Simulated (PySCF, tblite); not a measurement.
# C₅H₁₃BrSi₂: geometry, infrared bands and NMR shifts

Wanted: the infrared bands and NMR shifts of C₅H₁₃BrSi₂ (`C=C[C@@H](C)[Si@H](Br)C[SiH3]`), by calculation.

The runs use tblite 0.8.0 and PySCF 2.14.0, with density-fitted response routines of our own; the level of theory stands in each step. All values are computed, except where a source is named. Atoms are numbered from 0 throughout.

## (1) Starting geometry

21 atoms, charge 0, multiplicity 1; geometry from: force field or distance geometry start.

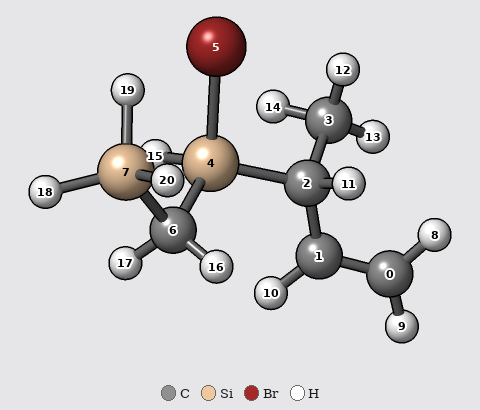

The starting geometry (carbon grey, silicon light orange, bromine red, hydrogen white), atoms numbered; sticks join atoms by distance.

## (2) Geometry optimisation with GFN2-xTB

What the job is given:

```
{"job": {"kind": "relax", "xc": "GFN2-xTB", "basis": "xTB"}, "charge": 0, "multiplicity": 1}
C     -2.951700     0.209300    -1.363800
C     -1.879600    -0.385100    -0.878200
C     -1.002400     0.413900     0.025600
C     -1.829000     0.662800     1.278000
Si     0.553300    -0.377300     0.570100
Br     1.516700     1.107000     1.987000
C      1.767100    -0.716300    -0.776300
Si     3.457800    -0.168900    -0.159100
H     -3.124800     1.241200    -1.075700
H     -3.643300    -0.334200    -2.024300
H     -1.653800    -1.441700    -1.126700
H     -0.822400     1.375300    -0.488100
H     -1.398900     1.556400     1.769300
H     -2.912200     0.724300     1.088900
H     -1.577300    -0.212500     1.942900
H      0.325800    -1.611600     1.361700
H      1.553800    -0.199900    -1.722200
H      1.837900    -1.839400    -0.883700
H      4.421600    -1.273000    -0.159300
H      3.399800     0.323900     1.219400
H      3.952500     0.962900    -0.967200
```

On the command line:

```sh
> OMP_NUM_THREADS=1 python probes_run.py task.json out
```

One launch serves the whole session: the jobs run in the order shown.

The program printed:

```text
step      E/eV     max force
  0    -675.63574    2.479
  1    -675.95093    2.002
  2    -676.21045    1.237
  3    -676.37228    1.130
  4    -676.50405    0.666
  5    -676.55473    0.483
  6    -676.58189    0.373
  7    -676.60394    0.491
  8    -676.62882    0.403
  9    -676.65397    0.428
 10    -676.68257    0.402
 11    -676.71405    0.431
 12    -676.74423    0.489
 13    -676.76896    0.326
 14    -676.78767    0.308
 15    -676.79971    0.267
 16    -676.80793    0.210
 17    -676.81470    0.162
 18    -676.82047    0.153
 19    -676.82574    0.163
 20    -676.83086    0.162
 21    -676.83611    0.170
 22    -676.84153    0.178
 23    -676.84687    0.179
 24    -676.85189    0.193
 25    -676.85675    0.201
 26    -676.86163    0.215
 27    -676.86686    0.233
 28    -676.87267    0.226
 29    -676.87839    0.219
 30    -676.88405    0.263
 31    -676.89073    0.327
 32    -676.89822    0.351
 33    -676.90574    0.312
 34    -676.91279    0.237
 35    -676.91857    0.218
 36    -676.92373    0.256
 37    -676.92988    0.266
 38    -676.93606    0.225
 39    -676.94113    0.207
 40    -676.94558    0.221
 41    -676.94916    0.243
 42    -676.95245    0.257
 43    -676.95647    0.168
 44    -676.96314    0.149
 45    -676.96642    0.188
 46    -676.97252    0.190
 47    -676.97618    0.139
 48    -676.97917    0.110
 49    -676.98083    0.125
 50    -676.98255    0.117
 51    -676.98491    0.119
 52    -676.98797    0.132
 53    -676.99127    0.140
 54    -676.99480    0.168
 55    -676.99909    0.157
 56    -677.00498    0.165
 57    -677.01077    0.240
 58    -677.01772    0.170
 59    -677.02280    0.169
 60    -677.02745    0.179
 61    -677.03170    0.223
 62    -677.03779    0.242
 63    -677.04337    0.272
 64    -677.04856    0.157
 65    -677.05254    0.172
 66    -677.05554    0.270
 67    -677.05711    0.252
 68    -677.06297    0.149
 69    -677.06744    0.131
 70    -677.07516    0.120
 71    -677.07868    0.152
 72    -677.08300    0.180
 73    -677.08933    0.220
 74    -677.09723    0.194
 75    -677.10490    0.206
 76    -677.11174    0.168
 77    -677.11631    0.170
 78    -677.11936    0.155
 79    -677.12336    0.165
 80    -677.12877    0.225
 81    -677.13320    0.224
 82    -677.13743    0.127
 83    -677.14091    0.153
 84    -677.14349    0.123
 85    -677.14574    0.093
 86    -677.14744    0.104
 87    -677.14866    0.086
 88    -677.14955    0.079
 89    -677.15036    0.072
 90    -677.15123    0.060
 91    -677.15194    0.061
 92    -677.15307    0.066
 93    -677.15393    0.086
 94    -677.15481    0.093
 95    -677.15559    0.072
 96    -677.15634    0.052
 97    -677.15704    0.056
 98    -677.15774    0.051
 99    -677.15843    0.083
100    -677.15902    0.066
101    -677.15946    0.063
102    -677.15978    0.056
103    -677.16008    0.046
104    -677.16047    0.040
105    -677.16086    0.036
106    -677.16117    0.041
107    -677.16145    0.039
108    -677.16172    0.031
109    -677.16196    0.031
110    -677.16214    0.027
111    -677.16228    0.025
112    -677.16244    0.027
113    -677.16267    0.033
114    -677.16294    0.037
115    -677.16318    0.029
116    -677.16334    0.032
117    -677.16348    0.029
118    -677.16364    0.031
119    -677.16385    0.038
120    -677.16409    0.042
121    -677.16436    0.035
122    -677.16467    0.044
123    -677.16507    0.053
124    -677.16552    0.046
125    -677.16592    0.052
126    -677.16619    0.036
127    -677.16639    0.039
128    -677.16654    0.030
129    -677.16668    0.020
130    -677.16674    0.019
131    -677.16682    0.017
132    -677.16689    0.020
133    -677.16698    0.020
134    -677.16705    0.018
135    -677.16712    0.019
136    -677.16720    0.018
137    -677.16730    0.023
138    -677.16740    0.024
139    -677.16750    0.023
140    -677.16759    0.025
141    -677.16769    0.020
142    -677.16780    0.021
143    -677.16789    0.020
144    -677.16797    0.020
145    -677.16805    0.021
146    -677.16815    0.023
147    -677.16830    0.028
148    -677.16848    0.028
149    -677.16866    0.029
150    -677.16884    0.040
151    -677.16907    0.049
152    -677.16939    0.055
153    -677.16992    0.074
154    -677.17053    0.074
155    -677.17134    0.064
156    -677.17182    0.083
157    -677.17256    0.046
158    -677.17296    0.038
159    -677.17336    0.037
160    -677.17379    0.045
161    -677.17432    0.055
162    -677.17489    0.058
163    -677.17520    0.065
164    -677.17565    0.050
165    -677.17598    0.035
166    -677.17640    0.032
167    -677.17654    0.031
168    -677.17677    0.030
169    -677.17694    0.036
170    -677.17712    0.035
171    -677.17725    0.023
172    -677.17735    0.023
173    -677.17744    0.021
174    -677.17754    0.029
175    -677.17762    0.023
176    -677.17770    0.031
177    -677.17777    0.023
178    -677.17784    0.022
179    -677.17794    0.030
180    -677.17808    0.030
181    -677.17824    0.031
182    -677.17838    0.030
183    -677.17849    0.017
184    -677.17857    0.017
185    -677.17863    0.018
186    -677.17868    0.020
187    -677.17874    0.019
188    -677.17881    0.017
189    -677.17888    0.019
190    -677.17895    0.022
191    -677.17903    0.021
192    -677.17912    0.022
193    -677.17923    0.022
194    -677.17934    0.031
195    -677.17946    0.030
196    -677.17956    0.026
197    -677.17964    0.020
198    -677.17969    0.016
199    -677.17974    0.012
200    -677.17978    0.012
201    -677.17981    0.012
202    -677.17983    0.011
203    -677.17985    0.008
```

Relaxation path: (not every step is listed)

| step | energy from step 0 (eV) | largest force (eV/Å) |
| --- | --- | --- |
| 0 | 0.0000 | 2.4794 |
| 1 | -0.3152 | 2.0021 |
| 2 | -0.5747 | 1.2367 |
| 3 | -0.7365 | 1.1295 |
| 4 | -0.8683 | 0.6658 |
| 5 | -0.9190 | 0.4835 |
| 6 | -0.9461 | 0.3734 |
| 7 | -0.9682 | 0.4912 |
| 8 | -0.9931 | 0.4028 |
| 27 | -1.2311 | 0.2333 |
| 46 | -1.3368 | 0.1902 |
| 65 | -1.4168 | 0.1720 |
| 84 | -1.5077 | 0.1230 |
| 103 | -1.5243 | 0.0461 |
| 122 | -1.5289 | 0.0439 |
| 141 | -1.5319 | 0.0202 |
| 160 | -1.5380 | 0.0450 |
| 179 | -1.5422 | 0.0300 |
| 198 | -1.5439 | 0.0161 |
| 199 | -1.5440 | 0.0122 |
| 200 | -1.5440 | 0.0121 |
| 201 | -1.5441 | 0.0115 |
| 202 | -1.5441 | 0.0108 |
| 203 | -1.5441 | 0.0081 |

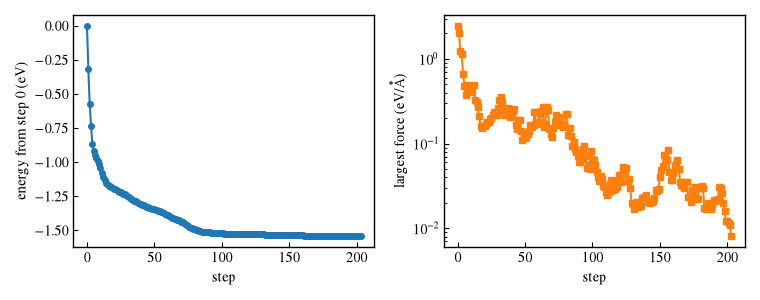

Energy and force, step by step.

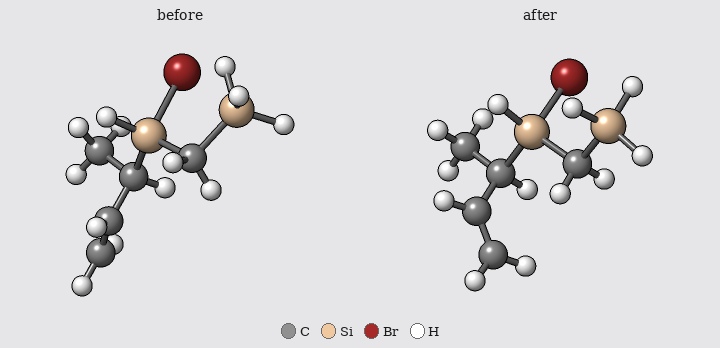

The geometry before (left) and after (right).

Distances of close pairs at the start and the end, largest changes first:

| bond | before (Å) | after (Å) | change (Å) |
| --- | --- | --- | --- |
| C2–Si4 | 1.828 | 1.912 | +0.084 |
| Si4–C6 | 1.844 | 1.887 | +0.043 |
| C6–H17 | 1.130 | 1.090 | -0.041 |
| C3–H14 | 1.128 | 1.089 | -0.039 |
| Si4–Br5 | 2.267 | 2.234 | -0.033 |
| C1–H10 | 1.109 | 1.083 | -0.026 |
| C6–Si7 | 1.881 | 1.905 | +0.024 |
| C0–H9 | 1.100 | 1.077 | -0.023 |

The final coordinates are the input of the step that follows.

## (3) Infrared spectrum with GFN2-xTB

What the job is given:

```
{"job": {"kind": "ir", "xc": "GFN2-xTB", "basis": "xTB"}, "charge": 0, "multiplicity": 1}
C     -2.007691    -0.472134    -1.788732
C     -1.845305    -0.538943    -0.479599
C     -1.277472     0.550079     0.365823
C     -2.096706     0.741346     1.640974
Si     0.542929     0.114309     0.755749
Br     1.370009     1.811514     1.949673
C      1.582558    -0.061579    -0.809428
Si     3.393642    -0.579167    -0.521931
H     -1.752729     0.414466    -2.347284
H     -2.406116    -1.294578    -2.358016
H     -2.113764    -1.441334     0.055712
H     -1.297740     1.485338    -0.205390
H     -1.680212     1.537268     2.255785
H     -3.124322     1.005365     1.395324
H     -2.113622    -0.174274     2.230306
H      0.637201    -1.034296     1.654695
H      1.573526     0.884837    -1.352751
H      1.102317    -0.790286    -1.462227
H      4.056615    -0.665557    -1.822814
H      3.395269    -1.887052     0.137647
H      4.052695     0.411621     0.324822
```

The program printed:

```text
mode    cm-1     km/mol
  1      29.1      1.38
  2      34.5      0.59
  3      60.0      0.99
  4      88.7      1.73
  5      96.4      4.88
  6     105.3      2.89
  7     161.9      6.57
  8     185.6      2.61
  9     218.3      1.76
 10     224.9      1.59
 11     275.4      3.85
 12     316.8      4.06
 13     401.8     17.33
 14     465.6      5.69
 15     497.6     11.83
 16     521.6     29.35
 17     613.3     27.80
 18     629.5     78.82
 19     666.4    157.88
 20     697.3    111.30
 21     715.5    208.76
 22     734.0     31.47
 23     779.0    238.82
 24     784.2    178.05
 25     793.1    510.98
 26     832.7     73.06
 27     885.8     18.05
 28     912.5     30.40
 29     983.1      4.58
 30    1012.8      1.52
 31    1020.6      6.64
 32    1035.4     39.75
 33    1096.9     11.68
 34    1137.9    125.00
 35    1167.2     25.15
 36    1218.7      4.14
 37    1273.7      2.64
 38    1309.4      4.60
 39    1420.0      4.69
 40    1423.4      4.65
 41    1446.5      1.64
 42    1501.9      3.11
 43    1514.3      5.33
 44    1706.8     25.33
 45    2255.6    115.41
 46    2273.9    257.43
 47    2279.0    495.26
 48    2299.4    246.26
 49    2916.7     40.10
 50    2962.6     32.98
 51    2981.7     10.41
 52    3012.3     37.39
 53    3018.6     29.18
 54    3028.5     27.48
 55    3046.4     41.72
 56    3094.2     23.85
 57    3122.5     55.85
```

The strongest bands and the atoms that carry them (share of the mass-weighted mode):

| cm⁻¹ | km/mol | atoms |
| --- | --- | --- |
| 666 | 157.9 | H15 74 %, Si4 13 % |
| 716 | 208.8 | C6 23 %, H15 19 %, H17 16 %, H16 16 % |
| 779 | 238.8 | H18 45 %, H19 43 % |
| 784 | 178.1 | H20 57 %, H19 24 %, H18 14 % |
| 793 | 511.0 | H18 27 %, H20 26 %, H19 24 %, Si7 16 % |
| 2274 | 257.4 | H15 46 %, H18 45 % |
| 2279 | 495.3 | H18 52 %, H15 41 % |
| 2299 | 246.3 | H20 97 % |

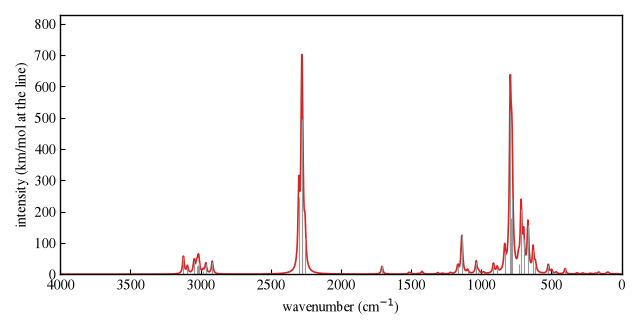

The infrared spectrum from these modes, unscaled. Lines are broadened to a width of 14 cm⁻¹ (Lorentzian).

## (4) Shielding tensors: PBE0/pcSseg-1

Same as in step 3 but for these lines:

```diff
@@ -1,2 +1,2 @@
-{"job": {"kind": "ir", "xc": "GFN2-xTB", "basis": "xTB"}, "charge": 0, "multiplicity": 1}
+{"job": {"kind": "nmr", "xc": "PBE0", "basis": "pcSseg-1"}, "charge": 0, "multiplicity": 1}
 C     -2.007691    -0.472134    -1.788732
```

With the program's defaults for keys left out, this is: GIAO PBE0/pcSseg-1 NMR shielding, non-relativistic, gas phase.

The program printed:

```text
coarse grid: 78192 points
cycle   1  E = -3350.3602647936  dE = -6.710e-01  |g| = 8.187e-01  |ddm| = 4.144e+00
cycle   2  E = -3350.3550809359  dE =  5.184e-03  |g| = 5.923e-01  |ddm| = 8.781e-01
cycle   3  E = -3350.4219974757  dE = -6.692e-02  |g| = 1.526e-01  |ddm| = 6.083e-01
cycle   4  E = -3350.4280656042  dE = -6.068e-03  |g| = 2.775e-02  |ddm| = 1.740e-01
cycle   5  E = -3350.4282299323  dE = -1.643e-04  |g| = 9.705e-03  |ddm| = 3.770e-02
cycle   6  E = -3350.4282545547  dE = -2.462e-05  |g| = 1.099e-03  |ddm| = 1.050e-02
cycle   7  E = -3350.4282547659  dE = -2.112e-07  |g| = 4.202e-04  |ddm| = 1.452e-03
final grid: 162808 points
cycle   8  E = -3350.4281749479  dE = -1.490e-07  |g| = 5.059e-04  |ddm| = 2.841e-03
cycle   9  E = -3350.4281749143  dE =  3.359e-08  |g| = 6.368e-04  |ddm| = 1.047e-03
cycle  10  E = -3350.4281750033  dE = -8.902e-08  |g| = 7.807e-05  |ddm| = 5.732e-04
cycle  11  E = -3350.4281750048  dE = -1.524e-09  |g| = 1.340e-05  |ddm| = 8.165e-05
cycle  12  E = -3350.4281750049  dE = -5.457e-11  |g| = 5.798e-06  |ddm| = 1.796e-05
converged SCF energy = -3350.4281750049

GIAO shielding tensors (ppm)
atom      isotropic    diamagn.    paramagn.     s11        s22        s33       span
  0 C       65.316     254.888    -189.571    -46.540     83.810    158.680    205.220
  1 C       39.152     260.240    -221.088    -80.893     48.337    150.013    230.906
  2 C      146.515     252.845    -106.329    128.116    144.694    166.736     38.620
  3 C      169.162     245.503     -76.341    158.691    163.620    185.174     26.484
  4 Si     332.684     881.124    -548.440    284.576    339.385    374.091     89.515
  5 Br    2722.632    3127.294    -404.663   2634.582   2641.793   2891.519    256.937
  6 C      192.070     261.235     -69.164    178.765    197.130    200.316     21.550
  7 Si     424.188     878.893    -454.705    403.923    406.293    462.346     58.423
  8 H       26.228      33.091      -6.863     21.964     25.647     31.075      9.111
  9 H       26.367      29.876      -3.509     22.970     25.482     30.649      7.679
 10 H       25.891      33.552      -7.661     23.003     25.558     29.114      6.111
 11 H       29.708      34.815      -5.107     27.993     28.624     32.507      4.513
 12 H       29.861      29.567       0.294     23.465     31.302     34.816     11.352
 13 H       30.323      28.463       1.860     25.528     27.612     37.828     12.301
 14 H       30.681      29.938       0.743     27.008     28.452     36.583      9.575
 15 H       26.747      31.333      -4.586     24.006     24.447     31.787      7.781
 16 H       31.791      34.116      -2.325     27.486     29.943     37.944     10.458
 17 H       31.292      35.149      -3.857     23.964     30.669     39.244     15.280
 18 H       27.665      27.781      -0.116     23.721     25.150     34.123     10.402
 19 H       27.843      28.354      -0.510     24.172     26.046     33.312      9.140
 20 H       27.547      28.243      -0.695     22.684     28.405     31.553      8.869
```

It took 1.8 min on 1 thread of Arm Neoverse N1, shared host; peak memory 1.1 GiB.

Shifts follow as δ = σ(reference) − σ, with reference shieldings (ppm) from runs at the same level and on the same kind of geometry: 1H TMS 31.72, 13C TMS 186.9, 29Si TMS 349.2, 79Br HBr 2622. The references are single molecules in the gas phase. Atoms listed in one row are averaged.

| atoms | environment | σ (ppm) | δ (ppm) | δ scaled to CDCl3 |
| --- | --- | --- | --- | --- |
| C1 | alkene CH | 39.2 | 147.8 | 142.3 |
| C0 | terminal =CH2 carbon | 65.3 | 121.6 | 116.8 |
| C2 | allylic sp3 CH bonded to Si | 146.5 | 40.4 | 37.5 |
| C3 | methyl carbon | 169.2 | 17.8 | 15.4 |
| C6 | sp3 CH2 bonded to 2 Si | 192.1 | -5.1 | -6.9 |
| H10 | hydrogen on an alkene CH | 25.89 | 5.83 | 5.60 |
| H8 | hydrogen on a terminal =CH2 carbon | 26.23 | 5.49 | 5.28 |
| H9 | hydrogen on a terminal =CH2 carbon | 26.37 | 5.35 | 5.15 |
| H15 | hydrogen on a silicon bonded to 2 C, Br | 26.75 | 4.97 | – |
| H18, H19, H20 | hydrogen on a silicon bonded to C | 27.69 | 4.03 | – |
| H11 | hydrogen on an allylic sp3 CH bonded to Si | 29.71 | 2.01 | 2.00 |
| H12, H13, H14 | hydrogen on a methyl carbon | 30.29 | 1.43 | 1.45 |
| H17 | hydrogen on an sp3 CH2 bonded to 2 Si | 31.29 | 0.42 | 0.51 |
| H16 | hydrogen on an sp3 CH2 bonded to 2 Si | 31.79 | -0.07 | 0.04 |
| Si4 | silicon bonded to 2 C, Br, H | 332.7 | 16.5 | – |
| Si7 | silicon bonded to C, 3 H | 424.2 | -75.0 | – |
| Br5 | bromine bonded to Si | 2723 | -101 | – |

The scaled column applies a straight-line fit of computed shieldings to shifts measured in CDCl3, with any fitted terms for Cl, Br or S neighbours (root-mean-square error 0.16 ppm for H, 1.9 ppm for C).

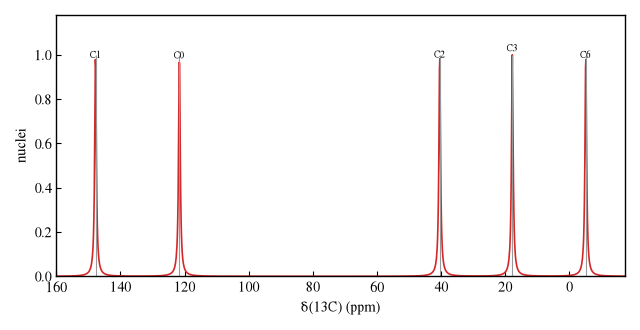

13C lines at the computed shifts, without couplings. Lines are broadened to a width of 0.61 ppm (Lorentzian).

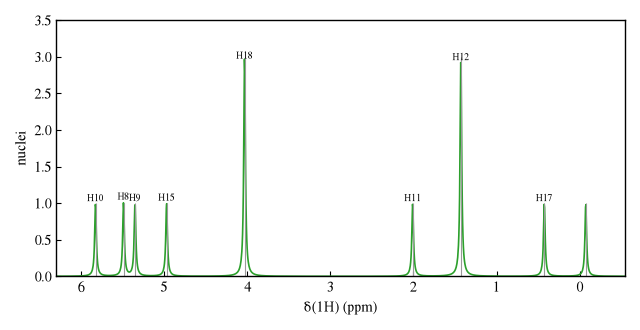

1H lines at the computed shifts, without couplings. Lines are broadened to a width of 0.02 ppm (Lorentzian).

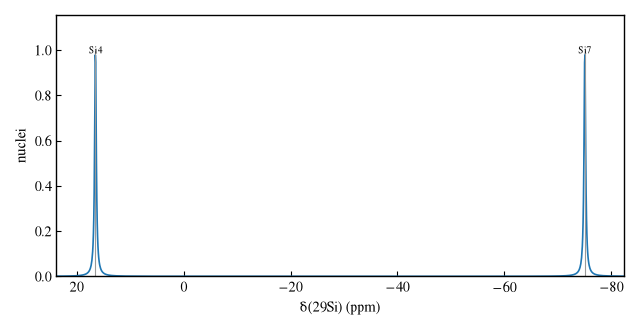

29Si lines at the computed shifts, without couplings. Lines are broadened to a width of 0.37 ppm (Lorentzian).

Charges from the same density, by scheme (e):

| atoms | Mulliken | IAO | Hirshfeld | ESP fit |
| --- | --- | --- | --- | --- |
| C0 | -0.13 | -0.33 | -0.10 | -0.53 |
| C1 | -0.21 | -0.13 | -0.04 | -0.06 |
| C2 | -0.54 | -0.37 | -0.11 | 0.14 |
| C3 | -0.21 | -0.41 | -0.12 | -0.58 |
| Si4 | 0.91 | 0.87 | 0.35 | 0.06 |
| Br5 | -0.39 | -0.29 | -0.11 | -0.15 |
| C6 | -0.86 | -0.83 | -0.25 | -0.35 |
| Si7 | 0.49 | 0.61 | 0.31 | 0.38 |

ESP fit charges:

C0 -0.53; C1 -0.06; C2 0.14; C3 -0.58; Si4 0.06; Br5 -0.15; C6 -0.35; Si7 0.38; H8 0.19; H9 0.20; H10 0.13; H11 0.10; H12 0.15; H13 0.15; H14 0.16; H15 0.01; H16 0.12; H17 0.15; H18 -0.11; H19 -0.09; H20 -0.09

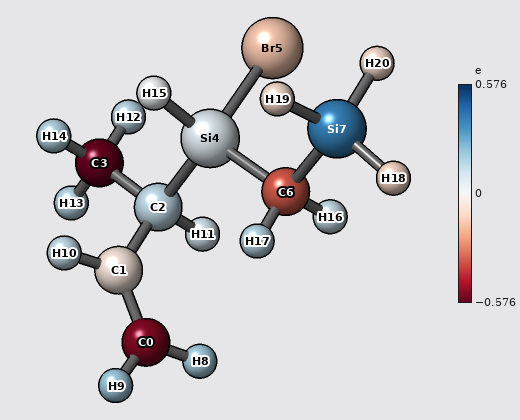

ESP fit charges, as colours on the atoms.

Mayer bond orders: C0–C1 1.97, C1–C2 0.99, C2–C3 1.04, C2–Si4 0.87, Si4–Br5 0.89, Si4–C6 0.94, C6–Si7 0.91.

## (5) Results

| quantity | value |
| --- | --- |
| strongest single infrared mode (GFN2-xTB) | 793 cm⁻¹, 511 km/mol |
| zero-point energy (GFN2-xTB) | 99.1 kcal/mol |
| 13C shifts against TMS (PBE0/pcSseg-1) | 147.8, 121.6, 40.4, 17.8, -5.1 ppm |
| 1H shifts against TMS (PBE0/pcSseg-1, means over atoms taken as alike) | 5.83, 5.49, 5.35, 4.97, 4.03, 2.01, 1.43, 0.42, -0.07 ppm |
| 29Si shifts against TMS (PBE0/pcSseg-1) | 16.5, -75.0 ppm |
| 79Br shifts against HBr (PBE0/pcSseg-1) | -101 ppm |

What this shows: The optimisation took 203 steps and gained 1.544 eV; among the close pairs (by a distance rule), C2–Si4 changed most, from 1.828 to 1.912 Å. No mode is imaginary among the 57: a minimum at this level. The strongest single mode, at 793 cm⁻¹, moves mainly H18, H20 and H19. Unscaled tight-binding wavenumbers are off by several per cent, some by more. Its intensities can rank the bands wrongly. C1 (alkene CH) lies farthest downfield among carbon, at 147.8 ppm; as expected for a trigonal carbon in a double bond. The most deshielded hydrogen is H10 (hydrogen on an alkene CH), at 5.83 ppm: olefinic region. At PBE0/pcSseg-1: The largest span, 257 ppm, is at Br5, where the paramagnetic term is -405 ppm. Spin-orbit coupling is left out, which matters for shieldings and couplings at and beside the heavy atoms.
